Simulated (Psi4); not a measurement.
# UHF/6-31G(d) (Cholesky decomposition, spherical functions, cholesky tolerance 0.001, sweep point 6) run of CuF2 (SMILES [F][Cu][F])

Aim: the vertical electron affinity of CuF2 at UHF/6-31G* (Cholesky decomposition, spherical functions, cholesky tolerance 0.001, sweep point 6), from 2 runs. 

Program for the calculation: Psi4 1.11.

2 further runs of the same task are left out: 2 set aside as unsound or not needed.

### Step 1. Starting point

The species is CuF2 (3 atoms), meant as a doublet with charge 0. As SMILES, `[F][Cu][F]`. Geometry: a GFN2-xTB relaxation, a rough one for these elements and not checked as a minimum.

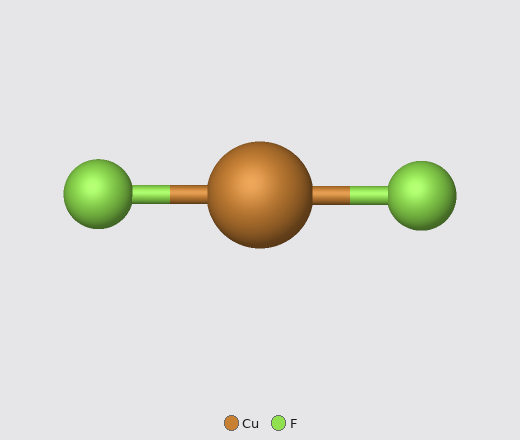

Viewed from a chosen angle; copper orange, fluorine green.

### Step 2. The energy at UHF/6-31G(d) (Cholesky decomposition, spherical functions, cholesky tolerance 0.001, sweep point 6)

Input file cuf2.py:

```python
import psi4

psi4.set_memory('1600 MB')
psi4.set_num_threads(1)
psi4.core.set_output_file('psi4.out', False)

m = psi4.geometry("""
0 2
Cu     0.00032125     0.00018897    -0.00039684
F     -0.03129386    -0.03858821     3.21278008
F      0.03097261     0.03839923    -3.21238323
units au
symmetry c1
""")

psi4.set_options({
    'basis': '6-31G*',
    'reference': 'uhf',
    'puream': True,
    'scf_type': 'cd',
    'cholesky_tolerance': 0.001,
    'maxiter': 150,
})

energy_value, wavefunction = psi4.energy("scf", molecule=m, return_wfn=True)
print(f'total energy {energy_value:.8f} hartree = {energy_value * 27.211386:.5f} eV')
```

On the command line:

```console
$ python cuf2.py
```

psi4.out:

```text
[...]
  Running in c1 symmetry.
[...]
  Nuclear repulsion =  175.072041537399684
[...]
  Multiplicity = 2
[...]
  Nalpha       = 24
  Nbeta        = 23
[...]
    Number of basis functions: 62
[...]
   @UHF iter   1: -1835.28244371809137   -1.48064e+00   4.65022e-02 DIIS/ADIIS
[...]
   @UHF iter  14: -1837.58756932484971   -1.17254e-08   7.09701e-07 DIIS
[...]
   @S^2 Observed:                7.517174676E-01
[...]
    Orbital Energies [Eh]
    ---------------------
    Alpha Occupied:
       1A   -329.062783     2A    -41.156137     3A    -35.969794
       4A    -35.964358     5A    -35.925480     6A    -26.217136
       7A    -26.217013     8A     -5.355333     9A     -3.697010
      10A     -3.694012    11A     -3.609113    12A     -1.500311
      13A     -1.487559    14A     -0.872991    15A     -0.818394
      16A     -0.790525    17A     -0.778314    18A     -0.768066
      19A     -0.590073    20A     -0.588896    21A     -0.585421
      22A     -0.564944    23A     -0.562773    24A     -0.553433
    Alpha Virtual:
      25A      0.058693    26A      0.081795    27A      0.084960
[...]
  @UHF Final Energy: -1837.58756932484971
   => Energetics <=
    Nuclear Repulsion Energy =            175.0720415373996843
    One-Electron Energy =               -2912.3719342410395257
    Two-Electron Energy =                 899.7123233787899608
    Total Energy =                      -1837.5875693248497100
  UHF NO Occupations:
  HONO-2 :   22  A 1.9998388
  HONO-1 :   23  A 1.9996259
[...]
 Multipole Moments:
 ------------------------------------------------------------------------------------
     Multipole            Electronic (a.u.)      Nuclear  (a.u.)        Total (a.u.)
 ------------------------------------------------------------------------------------
 L = 1.  Multiply by 2.5417464519 to convert [e a0] to [Debye]
 Dipole X            :         -0.0008603            0.0001707           -0.0006895
 Dipole Y            :         -0.0012492            0.0001818           -0.0010674
 Dipole Z            :         -0.0000000            0.0000000           -0.0000000
 Magnitude           :                                                    0.0012707
[...]
```

Standard output:

```text
total energy -1837.58756932 hartree = -50003.30466 eV
```

Run time: 4.2 s. Hardware: 1 thread of Intel Xeon Platinum 8259CL at 2.50GHz (Skylake/Cascade Lake), shared host; peak memory 0.21 GiB.

### Step 3. The singlet anion, same level

Input file run.py:

```python
import psi4

psi4.set_memory('1600 MB')
psi4.set_num_threads(1)
psi4.set_output_file('run.log', False)

mol = psi4.geometry("""
-1 1
Cu     0.00032125     0.00018897    -0.00039684
F     -0.03129386    -0.03858821     3.21278008
F      0.03097261     0.03839923    -3.21238323
units au
symmetry c1
""")

psi4.set_options({
    'puream': True,
    'scf_type': 'cd',
    'cholesky_tolerance': 0.001,
})

result = psi4.energy("hf/6-31G*")
print(f'total energy {result:.8f} hartree = {result * 27.211386:.5f} eV')
```

On the command line:

```console
$ python run.py
```

run.log:

```text
h
    h
    h

    -----------------------------------------------------------------------

    Memory:     1.5 GiB
    Threads:    1
                ecpint, einsums, f̶o̶r̶t̶e̶, gauxc, gcp, g̶d̶m̶a̶, geometric, g̶p̶u̶_̶d̶f̶c̶c̶,
                i̶n̶t̶e̶g̶r̶a̶t̶o̶r̶x̶x̶, i̶p̶i̶, libefp, m̶d̶i̶, m̶p̶2̶d̶, m̶r̶c̶c̶, ooo,
                o̶p̶e̶n̶f̶e̶r̶m̶i̶o̶n̶p̶s̶i̶4̶, pcmsolver, p̶s̶i̶4̶f̶o̶c̶k̶c̶i̶, p̶s̶i̶x̶a̶s̶,
                p̶y̶e̶i̶n̶s̶u̶m̶s̶, r̶e̶s̶p̶, s̶i̶m̶i̶n̶t̶, s̶n̶s̶m̶p̶2̶,
                v̶2̶r̶d̶m̶_̶c̶a̶s̶s̶c̶f̶

   => Loading Basis Set <=

    Name: 6-31G*
    Role: ORBITAL
    Keyword: BASIS

         ---------------------------------------------------------
                                   SCF
                              RHF Reference
                        1 Threads,   1525 MiB Core
         ---------------------------------------------------------

  ==> Geometry <==

    Molecular point group: c1
    Full point group: Cs

    Geometry (in Bohr), charge = -1, multiplicity = 1:

       Center              X                  Y                   Z               Mass
    ------------   -----------------  -----------------  -----------------  -----------------
         CU          -0.000210473173    -0.000224108954    -0.000000000000    62.929597720000
         F            0.046597955985     3.213001385008     0.000000000000    18.998403162730
         F           -0.045900792545    -3.212259054919    -0.000000000000    18.998403162730

  Running in c1 symmetry.

  Rotational constants: A = 8386786.56810  B =      0.15347  C =      0.15347 [cm^-1]
  Rotational constants: A = 251429535997.09695  B =   4601.04363  C =   4601.04354 [MHz]
  Nuclear repulsion =  175.072041537399684

  Charge       = -1
  Multiplicity = 1
  Electrons    = 48
  Nalpha       = 24
  Nbeta        = 24

  ==> Algorithm <==

  SCF Algorithm Type is CD.
  DIIS enabled.
  MOM disabled.
  Fractional occupation disabled.
  Guess Type is SAD.
  Energy threshold   = 1.00e-06
  Density threshold  = 1.00e-06
  Integral threshold = 1.00e-12

  ==> Primary Basis <==

  Basis Set: 6-31G*
    Blend: 6-31G*
    Number of shells: 24
    Number of basis functions: 62
    Number of Cartesian functions: 69
    Spherical Harmonics?: true
    Max angular momentum: 3

  ==> Integral Setup <==

  ==> CDJK: Cholesky-decomposed J/K Matrices <==

    J tasked:                     Yes
    K tasked:                     Yes
    wK tasked:                     No
    Integrals threads:              1
    Memory [MiB]:                1144
    Algorithm:                   Core
    Integral Cache:              NONE
    Schwarz Cutoff:             1E-12
    Cholesky tolerance:      1.00E-03
    No. Cholesky vectors:         258

  Minimum eigenvalue in the overlap matrix is 4.1401808944E-02.
  Reciprocal condition number of the overlap matrix is 1.4544102173E-02.
    Using symmetric orthogonalization.

  ==> Pre-Iterations <==

  SCF Guess: Superposition of Atomic Densities via on-the-fly atomic UHF (no occupation information).

   -------------------------
    Irrep   Nso     Nmo
   -------------------------
     A         62      62
   -------------------------
    Total      62      62
   -------------------------

  ==> Iterations <==

                        Total Energy        Delta E     RMS |[F,P]|

   @RHF iter SAD: -1833.80179895730794   -1.83380e+03   0.00000e+00
   @RHF iter   1: -1835.51065233951363   -1.70885e+00   4.62101e-02 DIIS/ADIIS
   @RHF iter   2: -1809.27991549214039    2.62307e+01   8.53779e-02 DIIS/ADIIS
   @RHF iter   3: -1837.47254462258138   -2.81926e+01   9.19731e-03 DIIS/ADIIS
   @RHF iter   4: -1837.54831986653539   -7.57752e-02   2.05286e-03 DIIS/ADIIS
   @RHF iter   5: -1837.55828254295807   -9.96268e-03   9.60476e-04 DIIS/ADIIS
   @RHF iter   6: -1837.56313938181461   -4.85684e-03   4.22616e-04 DIIS/ADIIS
   @RHF iter   7: -1837.56471134150229   -1.57196e-03   2.90391e-04 DIIS/ADIIS
   @RHF iter   8: -1837.56504059656277   -3.29255e-04   1.59826e-04 DIIS/ADIIS
   @RHF iter   9: -1837.56509393989154   -5.33433e-05   4.75508e-05 DIIS
   @RHF iter  10: -1837.56509575170503   -1.81181e-06   1.14056e-05 DIIS
   @RHF iter  11: -1837.56509587609344   -1.24388e-07   9.78631e-07 DIIS
  Energy and wave function converged.

  ==> Post-Iterations <==

    Orbital Energies [Eh]
    ---------------------

    Doubly Occupied:

       1A   -328.573043     2A    -40.641992     3A    -35.443906
       4A    -35.437944     5A    -35.437920     6A    -25.940252
       7A    -25.940164     8A     -4.819368     9A     -3.134326
      10A     -3.121314    11A     -3.121263    12A     -1.218238
      13A     -1.208881    14A     -0.372839    15A     -0.364003
      16A     -0.363833    17A     -0.314752    18A     -0.313228
      19A     -0.313228    20A     -0.269241    21A     -0.268847
      22A     -0.229782    23A     -0.229578    24A     -0.086295

    Virtual:

      25A      0.278722    26A      0.278758    27A      0.319241
      28A      0.345090    29A      0.620888    30A      0.621146
      31A      0.667213    32A      0.929787    33A      1.779605
      34A      1.779620    35A      1.893575    36A      1.893591
      37A      1.906965    38A      1.953895    39A      2.235563
      40A      2.235767    41A      2.241952    42A      2.297184
      43A      2.297198    44A      2.401649    45A      2.402057
      46A      2.403861    47A      2.416667    48A      2.416883
      49A      2.438297    50A      2.710099    51A      2.710285
      52A      2.780575    53A      2.980230    54A      2.980669
      55A      3.041879    56A      3.044139    57A      3.170353
      58A      3.171320    59A      3.560316    60A      3.560801
      61A      3.719548    62A      4.198971

    Final Occupation by Irrep:
              A
    DOCC [    24 ]
    NA   [    24 ]
    NB   [    24 ]

  @RHF Final Energy: -1837.56509587609344

   => Energetics <=

    Nuclear Repulsion Energy =            175.0720415373996843
    One-Electron Energy =               -2930.9455939283175212
    Two-Electron Energy =                 918.3084565148242291
    Total Energy =                      -1837.5650958760934373

Computation Completed

Properties will be evaluated at   0.000000,   0.000000,   0.000000 [a0]

Properties computed using the SCF density matrix

 Multipole Moments:

 ------------------------------------------------------------------------------------
     Multipole            Electronic (a.u.)      Nuclear  (a.u.)        Total (a.u.)
 ------------------------------------------------------------------------------------

 L = 1.  Multiply by 2.5417464519 to convert [e a0] to [Debye]
 Dipole X            :         -0.0003859            0.0001707           -0.0002152
 Dipole Y            :         -0.0011525            0.0001818           -0.0009707
 Dipole Z            :          0.0000000            0.0000000            0.0000000
 Magnitude           :                                                    0.0009942

 ------------------------------------------------------------------------------------

	total time  =          3 seconds =       0.05 minutes
```

The script printed:

```text
total energy -1837.56509588 hartree = -50002.69312 eV
```

It took 4.2 s on 1 thread of Intel Xeon Platinum 8259CL at 2.50GHz (Skylake/Cascade Lake), shared host; peak memory 0.21 GiB.

### Step 4. Summary of results

Level: UHF/6-31G* (Cholesky decomposition, spherical functions, cholesky tolerance 0.001, sweep point 6).

| quantity | value |
| --- | --- |
| doublet CuF2: total energy | -1837.58757 Eh |
| doublet CuF2: dipole moment | 0.00 D |
| doublet CuF2: HOMO energy (highest over α and β) | -14.87 eV |
| doublet CuF2: LUMO energy (lowest over α and β) | 1.60 eV |
| doublet CuF2: ⟨S²⟩ | 0.752 |
| singlet anion: total energy | -1837.56510 Eh |
| singlet anion: HOMO energy | -2.35 eV |
| singlet anion: LUMO energy | 7.58 eV |
| singlet anion: HOMO–LUMO gap (to an unbound level, set by the basis) | 9.93 eV |
| vertical electron affinity (to the singlet anion) | -0.612 eV |

The anion lies 0.61 eV (14.1 kcal/mol) above the neutral: the electron isn't bound at this level, and such a value depends on the basis. Without diffuse functions anions come out too high. Hartree–Fock misses the correlation that binds many anions.
